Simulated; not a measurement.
# Simulated STM of Pd(110) with every third atom of each close-packed row removed, part 3 of 3

Aim: Tersoff-Hamann images and vacuum spectra of Pd(110) with every third atom of each close-packed row removed.

Plane-wave DFT, PBE, built-in PAW (the session's first sound run).

So far, work function, upper face (eV): step 2 (relaxing the slab) 4.70; step 3 (band densities for the images) 4.72.

### Step 5. The same run with other settings: basis.ecutwfc = "500 eV"

Level of this step: plane-wave DFT, PBE, built-in PAW; Tersoff-Hamann images.

Another changed input: it repeats the earlier run that gave the images with basis.ecutwfc to 500 eV; its output block differs too.

The input, input.yaml:

```yaml
crystal:
  lattice:
    - [3.89, 0.0, 0.0]
    - [0.0, 8.2519361364, 0.0]
    - [0.0, 0.0, 22.5012907576]
  atoms:
    - { symbol: Pd, position: [0.0, 1.7e-09, 0.377756107] }
    - { symbol: Pd, position: [0.0, 0.3333333317, 0.377756107] }
    - { symbol: Pd, position: [0.0, 0.6666666667, 0.377756107] }
    - { symbol: Pd, position: [0.5, 0.1666666667, 0.4388780535] }
    - { symbol: Pd, position: [0.5, 0.5000000017, 0.4388780535] }
    - { symbol: Pd, position: [0.5, 0.8333333317, 0.4388780535] }
    - { symbol: Pd, position: [0.0, -0.0008730467, 0.500528415] }
    - { symbol: Pd, position: [0.0, 0.33420638, 0.500528415] }
    - { symbol: Pd, position: [0.0, 0.6666666667, 0.5051180856] }
    - { symbol: Pd, position: [0.5, 0.1666666667, 0.5651878778] }
    - { symbol: Pd, position: [0.5, 0.5043042635, 0.5665663828] }
    - { symbol: Pd, position: [0.5, 0.8290290698, 0.5665663828] }
    - { symbol: Pd, position: [0.0, -0.0029270375, 0.620811333] }
    - { symbol: Pd, position: [0.0, 0.3362603708, 0.620811333] }
kpoints:
  mp_grid: { grid: [16, 8, 1] }
hamiltonian:
  xc: pbe
scf:
  occupations: { method: fermi_dirac, width: 0.05 }
  convergence: { dr2_threshold: 1.0e-09 }
  n_extra_bands: 28
efield:
  axis: 3
  dipole_correction: true
  ramp_position: 0.97
  ramp_width: 0.06
output:
  band_densities: [{ e_range: [-0.5, 0] }, { e_range: [0, 0.5] }]
  write_potential: true
  write_density: true
  volumetric_format: npy
basis:
  ecutwfc: "500 eV"
```

Command:

```
dft run input.yaml --threads 4 --pin off --max-ram 6144MiB --backend cpu --events-out ev --progress --plain --runs-dir out
```

Numbers of over 12 decimals in the logs are rounded to 6 here.

Output:

```text
[...]
Crystal: 14 atoms, lattice volume = 722.292 Å³
Basis set: ecut = 500 eV, 18267 PW (Γ)
Bands: 154, of which v1, the nominal top of the filled ones, is band 126 counted from 1 (125 counted from 0)
Symmetry: 4 space group operations
[...]
k-points: 45 of 128
[...]
SCF iter   1: F=—  HF=-97613.366033 eV  |F-HF|=—  |Δ(HF+E_count)|=         —  Δρ=7.16e-3  dr2=1.45e0  ethr=1.77e-3  p=-0.009 e·Å  D=-2.21e-3 V/Å  ΔV_dip=0.05 eV  dr2_dipole=1.60e-1  V_vac-E_F(+/−)=4.63/4.58 eV  ⟨swp⟩=7.1  Hψ=30919  notcnv=0  defer=344
[...]
SCF iter  15: F=-97613.316276 eV  HF=-97613.316276 eV  |F-HF|=9.46e-10  |Δ(HF+E_count)|=   3.32e-9  Δρ=2.12e-7  dr2=5.77e-10  ethr=1.00e-12  p=0.018 e·Å  D=4.47e-3 V/Å  ΔV_dip=-0.10 eV  dr2_dipole=1.18e-12  V_vac-E_F(+/−)=4.72/4.82 eV  ⟨swp⟩=17.7  Hψ=30434  notcnv=0
SCF 1 converged in 15 iterations: F = -97613.316276 eV  dr2 = 5.77e-10
[...]
WARN: The input density's exchange-correlation potential varies sharply where the density is thin. Do not read a vacuum level from v_tot or v_xc, or from such a field of the output density. On a cell that repeats whose density bears no net charge and no dipole along the vacuum's axis use v_es (v_loc + v_h of the components); under efield.dipole_correction with no amplitude use v_es + v_field, which holds any external [...]
SCF converged after 15 iterations
the last check of whether an eigenvalue changes by more than its tolerance under the output density was not made (no_room)
Free energy (F): -97613.316276 eV
[...]
Internal energy: -97613.051332 eV  (E = F + TS)
E sigma→0 (E₀):  -97613.183804 eV
Entropy (-TS):   -0.264944 eV (-18.925 meV/atom)
Fermi energy:    2.230200 eV
Dipole field:    D = 0.004470 V/Å  (p = 0.017841 e·Å, saw-weighted, corrected)
Work function:   Φ+ = 4.7201 eV   Φ− = 4.8206 eV
[...]
--- Band table (eV; the first three rows and the last of 45) ---
  k-point 0: bands = [... 122 lower, 2.0599, 2.0807, 2.1411, 2.2235, 2.3132, 2.3702, 2.3938, 2.4633, ... 24 higher]
  k-point 1: bands = [... 122 lower, 2.0624, 2.0830, 2.1264, 2.2820, 2.3677, 2.3796, 2.5161, 2.5545, ... 24 higher]
  k-point 2: bands = [... 122 lower, 2.0689, 2.1195, 2.1285, 2.2493, 2.3208, 2.3355, 2.5362, 2.5458, ... 24 higher]
  k-point 44: bands = [... 122 lower, 2.2876, 2.2887, 2.3188, 2.3449, 2.5296, 2.6582, 2.6873, 2.7407, ... 24 higher]
--- Band densities, each state counted as filled ---
  window                                       electrons  max residual (eV)  cut levels
  e_range: [-0.5, 0]                           19.703125             3.7e-6           0
  e_range: [0, 0.5]                             7.062500             2.4e-5           0
```

It took 5.2 min on 4 threads of Arm Neoverse V1, shared host; peak memory 5.4 GiB; 20 min of CPU time.

This step gave:

| Property | Result |
| --- | --- |
| energy at zero smearing | -97613.1838 eV |
| decay constant at +0.5 V | 1.156 Å⁻¹ |

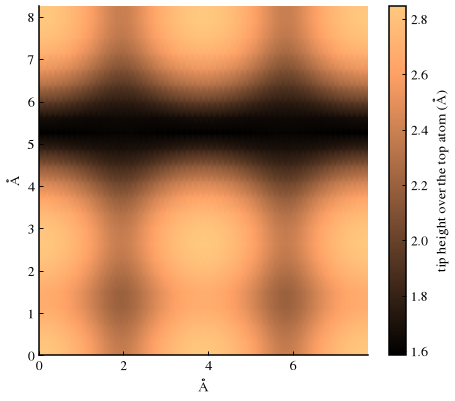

Tip height over the top atom over a1 and a2. Constant current at the density 2.809e-04 e/Å^3, sample bias -0.5 V. The cell is repeated, with its origin at the lower left corner.

| quantity | this run | earlier run | difference |
| --- | --- | --- | --- |
| work function, upper face (eV) | 4.720 | 4.720 | -2.3e-4 |
| work function, lower face (eV) | 4.821 | 4.821 | -2.3e-4 |
| dipole along the normal (e·Å) | 0.01784 | 0.01784 | 2.7e-7 |
| decay constant at -0.5 V (Å⁻¹) | 1.275 | 1.275 | -4.1e-4 |
| corrugation at -0.5 V, setpoint from 2.5 Å (Å) | 1.272 | 1.275 | -0.0026 |
| decay constant at +0.5 V (Å⁻¹) | 1.156 | 1.157 | -4.4e-4 |

Nothing in the table moves by 0.01 in its unit (for the dipole 0.5 % and 5e-5 e·Å).

### Step 6. Results

| Property | Result |
| --- | --- |
| work function | 4.72 eV |
| filled states, sample bias -0.1 V, setpoint the mean density at 4 Å | corrugation 1.2 Å, highest over Pd |
| filled states, sample bias -0.5 V, setpoint the mean density at 2.5 Å | corrugation 1.3 Å, highest over Pd |
| filled states, sample bias -0.5 V, setpoint the mean density at 4 Å | corrugation 0.79 Å, highest over Pd |
| filled states, sample bias -1 V, setpoint the mean density at 2.5 Å | corrugation 1.1 Å, highest over Pd |
| filled states, sample bias -1 V, setpoint the mean density at 4 Å | corrugation 0.70 Å, highest over Pd |
| empty states, sample bias +0.1 V, setpoint the mean density at 4 Å | corrugation 0.79 Å, highest over Pd |
| empty states, sample bias +0.5 V, setpoint the mean density at 4 Å | corrugation 0.95 Å, highest 1.4 Å off the nearest upper atom (Pd) |
| empty states, sample bias +1 V, setpoint the mean density at 4 Å | corrugation 0.85 Å, highest 1.4 Å off the nearest upper atom (Pd) |

What this shows: The bright spots lie over Pd in the filled states and over Pd or, by bias and height, over a site between the upper atoms in the empty states, with corrugations from 0.70 to 1.3 Å. Between 3 and 5 Å the density falls as exp(−2κz) with κ from 1.04 to 1.28 Å⁻¹, so the current drops by a factor of 8.1 to 13 per ångström. Windows of 0.1 eV or less hold few states of the mesh, so their images are sensitive to sampling. The Tersoff-Hamann model takes an s-wave tip and leaves out forces between tip and sample. Images nearer than 3 Å are at the edge of what it can describe. The in-plane cell was held at the value typed in, not relaxed. Spin-orbit coupling is left out, which matters for the bands of elements this heavy.

[Logs are printed without paths, hosts, clocks, repeated set-up lines and the standing remarks that a program may print on its own settings, such as how far it seeks lower states.]

[Hosts, paths, dates, database ids (printed as entryN), source tags and the programs' standing remarks are cut or masked in the printed files.]
